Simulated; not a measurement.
# A two-dimensional sheet of Nb₂N of the M2X type: a line through a two-coordinate scan

Aim: follow the energy of a two-dimensional sheet of Nb₂N of the M2X type (3 atoms in the cell) along one coordinate, thickness: height of Nb1 above Nb2, all heights scaled alike, with the other held at lattice constant a of the sheet (both vectors scaled alike) = 3.302 Å.

Program: an electronic-structure code. Level of theory: DFT PBE+D3(BJ), scalar-relativistic, plane waves, PAW. These are calculated values, not measurements.

17 further runs of the same task are left out: 17 set aside as unsound or not needed.

**1. The system as given**

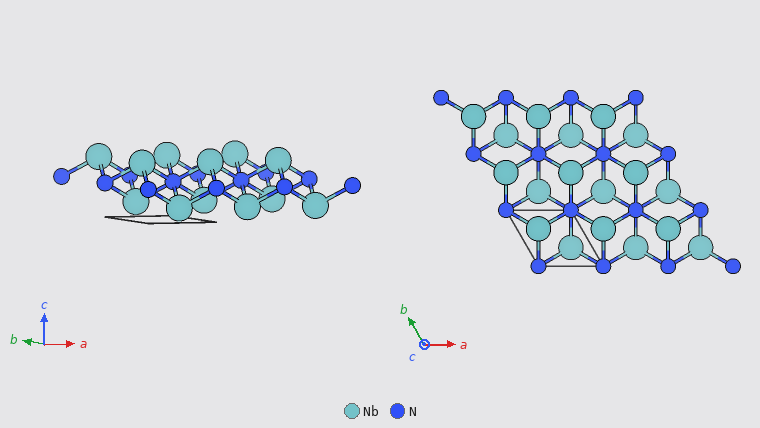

Start, viewed from the side (left, normal up) and from above (right); niobium teal, nitrogen blue; 3×3 surface cells (two deep in side views), with atoms on the cell's edges repeated; the outline under the slab is one cell, and the vacuum is left out.

Coordinates:

```
CELL_PARAMETERS angstrom
3.30200 0.00000 0.00000
-1.65100 2.85962 0.00000
0.00000 0.00000 30.00000
ATOMIC_POSITIONS crystal
Nb 0.33333 0.66667 0.53480
Nb 0.66667 0.33333 0.46520
N 0.00000 0.00000 0.50000
```

This is the geometry of the first run shown, built on a cell relaxed beforehand with the same method.

**2. The scan**

Atoms count from 1 in the order of the input.

The lattice constant and the thickness of a sheet are varied, nothing relaxed.

The axes are (1) lattice constant a of the sheet (both vectors scaled alike): 7 values from 2.928 to 3.302 Å; (2) thickness: height of Nb1 above Nb2, all heights scaled alike: 7 values from 2.088 to 2.441 Å.

Nothing else is relaxed. Points are written as (first, second).

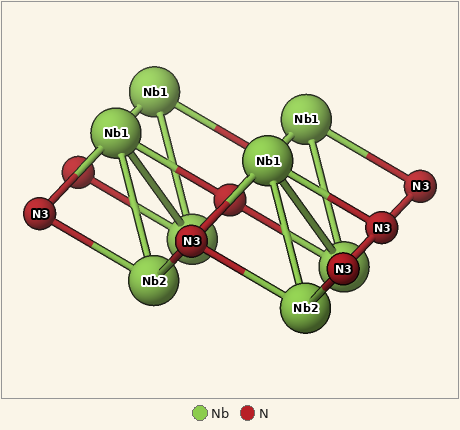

The geometry at (3.302 Å, 2.088 Å).

**3. Grid point (3.302 Å, 2.088 Å)**

The sheet is isolated along c: the input cuts the Coulomb interaction between periodic copies.

input.yaml reads:

```yaml
crystal:
  lattice:
    - [3.302, 0.0, 0.0]
    - [-1.651, 2.8596158833, 0.0]
    - [0.0, 0.0, 30.0]
  atoms:
    - { symbol: Nb, position: [0.3333333333, 0.6666666667, 0.5348] }
    - { symbol: Nb, position: [0.6666666667, 0.3333333333, 0.4652] }
    - { symbol: "N", position: [0.0, 0.0, 0.5] }
  periodic: [true, true, false]
basis:
  ecutwfc: 420
kpoints:
  mp_grid: { grid: [15, 15, 1] }
hamiltonian:
  xc: pbe
  pseudopotentials: { kind: paw, paw: { folder: soft_1 } }
  dispersion: d3bj
scf:
  occupations: { method: gaussian, width: 0.1 }
output:
  forces: true
  stress: true
  eigenvalues: true
```

The run is started by

```bash
$ dft run input.yaml --threads 1 --pin off --max-ram 3072MiB --backend cpu --events-out ev --progress --plain --runs-dir out
```

The log of the run (excerpt; [...] marks lines left out):

```text
Warning: RAYON_NUM_THREADS=1 ignored (pool sized by the plan → 1); use --threads N
[...]
Pseudopotentials: kind: paw
Pseudopotential: Nb, paw, valence charge 13, recommended cutoff 420 eV (normal), <dir>
Pseudopotential: N, paw, valence charge 5, recommended cutoff 420 eV (normal), <dir>
Functional definition: PBE
[...]
Crystal: 3 atoms, lattice volume = 283.274 Å³
Basis set: ecut = 420 eV, 5633 PW (Γ), exchange–correlation on 48×48×432 points (8 copies of the dense FFT grid, shifted against one another)
Bands: 20, of which v1, the nominal top of the filled ones, is band 16 counted from 1 (15 counted from 0)
Symmetry: 12 space group operations
Space group: P-3m1 (ITA 164), of the structure as read, at distance tolerance 6.6e-5 Å
k-points: 27 of 225
[...]
SCF iter   1: F=—  HF=-9493.693338 eV  |F-HF|=—  |Δ(HF+E_count)|=         —  Δρ=6.43e-2  dr2=2.08e1  ethr=3.10e-3  ⟨swp⟩=11.0  Hψ=3916  notcnv=0
[...]
SCF iter   9: F=-9488.987515 eV  HF=-9488.987515 eV  |F-HF|=2.23e-8  |Δ(HF+E_count)|=   8.70e-7  Δρ=2.29e-6  dr2=2.06e-8  ethr=3.23e-10  ⟨swp⟩=15.4  Hψ=4036  notcnv=0
[...]
SCF converged after 9 iterations
Free energy (F): -9488.987515 eV
[...]
E sigma→0 (E₀):  -9488.984541 eV
Entropy (-TS):   -0.005950 eV (-1.983 meV/atom)
Fermi energy:    -4.551790 eV
[...]
--- Forces (eV/Å), atoms counted from 1 ---
  atom   1  Nb    -0.00000000     0.00000000    -0.74563051
  atom   2  Nb     0.00000000    -0.00000000     0.74563051
  atom   3  N      0.00000000     0.00000000     0.00000000
[...]
--- 2D stress c σ (N/m, compression-positive) ---
       -8.538707       0.000000       0.000000
        0.000000      -8.538707       0.000000
        0.000000       0.000000       0.000000
  P = ½ c Tr σ = -8.5387 N/m
--- Band table (eV; the first three rows and the last of 27) ---
  k-point 0: bands = ["-60.2762", "-60.0847", "-36.8396", "-36.1370", "-36.1370", "-35.9820", "-35.9447", "-35.9447", "-20.6783", "-11.7694", "-11.0448", "-11.0448", "-6.0585", "-5.9129", "-5.9129", "-5.0929", "-4.2290", "-3.5530", "-3.5530", "-3.0839"]
[...]
```

It took 7.9 s on 1 thread of Arm Neoverse V2, shared host; peak memory 0.49 GiB.

This gives work function 4.55 eV.

**4. Grid point (3.302 Å, 2.147 Å)**

input.yaml, as its differences from that of step 3:

```diff
@@ -6,4 +6,4 @@
   atoms:
-    - { symbol: Nb, position: [0.3333333333, 0.6666666667, 0.5348] }
-    - { symbol: Nb, position: [0.6666666667, 0.3333333333, 0.4652] }
+    - { symbol: Nb, position: [0.3333333333, 0.6666666667, 0.5357833333] }
+    - { symbol: Nb, position: [0.6666666667, 0.3333333333, 0.4642166667] }
     - { symbol: "N", position: [0.0, 0.0, 0.5] }
```

The run is started by

```bash
$ dft run input.yaml --threads 1 --pin off --max-ram 3072MiB --backend cpu --events-out ev --progress --plain --runs-dir out
```

The log of the run (excerpt; [...] marks lines left out):

```text
[...]
SCF converged after 9 iterations
Free energy (F): -9488.933507 eV
[...]
E sigma→0 (E₀):  -9488.927417 eV
Entropy (-TS):   -0.012181 eV (-4.060 meV/atom)
Fermi energy:    -4.552627 eV
[...]
--- Forces (eV/Å), atoms counted from 1 ---
  atom   1  Nb    -0.00000000     0.00000000    -1.03847002
  atom   2  Nb     0.00000000    -0.00000000     1.03847002
  atom   3  N     -0.00000000    -0.00000000     0.00000000
[...]
--- 2D stress c σ (N/m, compression-positive) ---
      -10.545627       0.000000       0.000000
       -0.000000     -10.545627      -0.000000
        0.000000       0.000000       0.000000
  P = ½ c Tr σ = -10.5456 N/m
--- Band table (eV; the first three rows and the last of 27) ---
  k-point 0: bands = ["-60.2553", "-60.0945", "-36.7793", "-36.1052", "-36.1052", "-35.9995", "-35.9454", "-35.9454", "-20.5897", "-11.6407", "-10.8174", "-10.8174", "-6.0458", "-5.7387", "-5.7387", "-5.0579", "-4.4291", "-3.5964", "-3.5964", "-3.0847"]
[...]
```

Run time: 7.8 s. Hardware: 1 thread of Arm Neoverse V2, shared host; peak memory 0.49 GiB.

This gives work function 4.55 eV.

**5. Changing settings: scf.algorithm direct_min**

input.yaml, as its differences from that of step 4:

```diff
@@ -20,5 +20,6 @@
   occupations: { method: gaussian, width: 0.1 }
+  algorithm: direct_min
 output:
   forces: true
+  eigenvalues: true
   stress: true
-  eigenvalues: true
```

The run is started by

```bash
$ dft run input.yaml --threads 1 --pin off --max-ram 3072MiB --backend cpu --events-out ev --progress --plain --runs-dir out
```

The log of the run (excerpt; [...] marks lines left out):

```text
Warning: RAYON_NUM_THREADS=1 ignored (pool sized by the plan → 1); use --threads N
[...]
[... 4 set-up lines as earlier in the session ...]
[...]
Crystal: 3 atoms, lattice volume = 283.274 Å³
Basis set: ecut = 420 eV, 5633 PW (Γ), exchange–correlation on 48×48×432 points (8 copies of the dense FFT grid, shifted against one another)
Bands: 20, of which v1, the nominal top of the filled ones, is band 16 counted from 1 (15 counted from 0)
[... 2 set-up lines as earlier in the session ...]
k-points: 27 of 225
[...]
SCF iter   1: F=—  HF=-9493.540298 eV  |F-HF|=—  |Δ(HF+E_count)|=         —  Δρ=6.41e-2  dr2=2.05e1  ethr=6.59e-2  ⟨swp⟩=2.0  Hψ=2582  notcnv=0
[...]
SCF iter  10: F=-9488.933507 eV  HF=-9488.933507 eV  |F-HF|=1.58e-8  |Δ(HF+E_count)|=   4.11e-8  Δρ=1.18e-6  dr2=1.80e-8  ethr=8.97e-11  ⟨swp⟩=4.3  Hψ=1285  notcnv=0
[...]
SCF converged after 10 iterations
Stability not checked: this state was not tested for a lower state beside it, because a direct minimisation reached the state, and no test of it is asked (direct_minimisation; see scf.lower_state_search)
Free energy (F): -9488.933507 eV
[...]
E sigma→0 (E₀):  -9488.927417 eV
Entropy (-TS):   -0.012181 eV (-4.060 meV/atom)
Fermi energy:    -4.552505 eV
[...]
--- Forces (eV/Å), atoms counted from 1 ---
  atom   1  Nb    -0.00000000     0.00000000    -1.03854822
  atom   2  Nb     0.00000000    -0.00000000     1.03854822
  atom   3  N      0.00000000     0.00000000     0.00000000
[...]
--- 2D stress c σ (N/m, compression-positive) ---
      -10.545804       0.000000       0.000000
       -0.000000     -10.545804      -0.000000
        0.000000       0.000000       0.000000
  P = ½ c Tr σ = -10.5458 N/m
--- Band table (eV; the first three rows and the last of 27) ---
[... band rows left out ...]
[...]
```

Run time: 40 s. Hardware: 1 thread of Arm Neoverse V2, shared host; peak memory 0.6 GiB.

```tsv
run	ending	energy change	gap (eV)	force (eV/Å)	cycles	time
step 4	converged	0	0.00	1.04	9	7.8 s
variant	converged	0.0 meV/atom	0.00	1.04	10	40 s
```

The changed solver doesn't alter the result here (within 0.5 meV/atom). Cost: 10 SCF cycles against 9, 40 s against 7.8 s.

**6. Grid point (3.302 Å, 2.206 Å)**

input.yaml, as its differences from that of step 4:

```diff
@@ -6,4 +6,4 @@
   atoms:
-    - { symbol: Nb, position: [0.3333333333, 0.6666666667, 0.5357833333] }
-    - { symbol: Nb, position: [0.6666666667, 0.3333333333, 0.4642166667] }
+    - { symbol: Nb, position: [0.3333333333, 0.6666666667, 0.5367666667] }
+    - { symbol: Nb, position: [0.6666666667, 0.3333333333, 0.4632333333] }
     - { symbol: "N", position: [0.0, 0.0, 0.5] }
```

The run is started by

```bash
$ dft run input.yaml --threads 1 --pin off --max-ram 3072MiB --backend cpu --events-out ev --progress --plain --runs-dir out
```

The log of the run (excerpt; [...] marks lines left out):

```text
[...]
SCF converged after 9 iterations
Free energy (F): -9488.866215 eV
[...]
E sigma→0 (E₀):  -9488.858999 eV
Entropy (-TS):   -0.014432 eV (-4.811 meV/atom)
Fermi energy:    -4.561966 eV
[...]
--- Forces (eV/Å), atoms counted from 1 ---
  atom   1  Nb    -0.00000000     0.00000000    -1.24827400
  atom   2  Nb     0.00000000    -0.00000000     1.24827400
  atom   3  N      0.00000000     0.00000000     0.00000000
[...]
--- 2D stress c σ (N/m, compression-positive) ---
      -12.551324       0.000000       0.000000
       -0.000000     -12.551324      -0.000000
        0.000000       0.000000       0.000000
  P = ½ c Tr σ = -12.5513 N/m
--- Band table (eV; the first three rows and the last of 27) ---
  k-point 0: bands = ["-60.2247", "-60.0898", "-36.7064", "-36.0674", "-36.0674", "-36.0001", "-35.9348", "-35.9348", "-20.4921", "-11.5055", "-10.5830", "-10.5830", "-6.0431", "-5.5642", "-5.5642", "-5.0282", "-4.5922", "-3.6194", "-3.6194", "-3.0859"]
[...]
```

Run time: 7.8 s. Hardware: 1 thread of Arm Neoverse V2, shared host; peak memory 0.49 GiB.

This gives work function 4.56 eV.

**7. The run at (3.302 Å, 2.264 Å)**

input.yaml, as its differences from that of step 6:

```diff
@@ -6,4 +6,4 @@
   atoms:
-    - { symbol: Nb, position: [0.3333333333, 0.6666666667, 0.5367666667] }
-    - { symbol: Nb, position: [0.6666666667, 0.3333333333, 0.4632333333] }
+    - { symbol: Nb, position: [0.3333333333, 0.6666666667, 0.5377333333] }
+    - { symbol: Nb, position: [0.6666666667, 0.3333333333, 0.4622666667] }
     - { symbol: "N", position: [0.0, 0.0, 0.5] }
```

The run is started by

```bash
$ dft run input.yaml --threads 1 --pin off --max-ram 3072MiB --backend cpu --events-out ev --progress --plain --runs-dir out
```

The log of the run (excerpt; [...] marks lines left out):

```text
Warning: RAYON_NUM_THREADS=1 ignored (pool sized by the plan → 1); use --threads N
[...]
[... 4 set-up lines as earlier in the session ...]
[...]
Crystal: 3 atoms, lattice volume = 283.274 Å³
Basis set: ecut = 420 eV, 5633 PW (Γ), exchange–correlation on 48×48×432 points (8 copies of the dense FFT grid, shifted against one another)
Bands: 20, of which v1, the nominal top of the filled ones, is band 16 counted from 1 (15 counted from 0)
[... 2 set-up lines as earlier in the session ...]
k-points: 27 of 225
[...]
SCF iter   1: F=—  HF=-9493.304375 eV  |F-HF|=—  |Δ(HF+E_count)|=         —  Δρ=6.33e-2  dr2=2.03e1  ethr=3.10e-3  ⟨swp⟩=10.9  Hψ=3887  notcnv=0
[...]
SCF iter   9: F=-9488.784227 eV  HF=-9488.784227 eV  |F-HF|=5.27e-8  |Δ(HF+E_count)|=   9.65e-8  Δρ=1.97e-6  dr2=1.81e-8  ethr=3.23e-10  ⟨swp⟩=14.4  Hψ=3764  notcnv=0
[...]
SCF converged after 9 iterations
Free energy (F): -9488.784227 eV
[...]
E sigma→0 (E₀):  -9488.778815 eV
Entropy (-TS):   -0.010823 eV (-3.608 meV/atom)
Fermi energy:    -4.567117 eV
[...]
--- Forces (eV/Å), atoms counted from 1 ---
  atom   1  Nb    -0.00000000     0.00000000    -1.61128541
  atom   2  Nb     0.00000000    -0.00000000     1.61128541
  atom   3  N      0.00000000     0.00000000     0.00000000
[...]
--- 2D stress c σ (N/m, compression-positive) ---
      -14.062876       0.000000       0.000000
        0.000000     -14.062876       0.000000
        0.000000       0.000000       0.000000
  P = ½ c Tr σ = -14.0629 N/m
--- Band table (eV; the first three rows and the last of 27) ---
  k-point 0: bands = ["-60.2370", "-60.1239", "-36.6811", "-36.0708", "-36.0708", "-36.0430", "-35.9608", "-35.9608", "-20.4257", "-11.4061", "-10.3858", "-10.3858", "-6.0739", "-5.4389", "-5.4389", "-5.0213", "-4.7589", "-3.6670", "-3.6670", "-3.1280"]
[...]
```

Wall time 7.7 s (1 thread of Arm Neoverse V2, shared host); peak memory 0.49 GiB.

Read from this run: work function 4.57 eV.

(Part 1 of 2 ends here.)
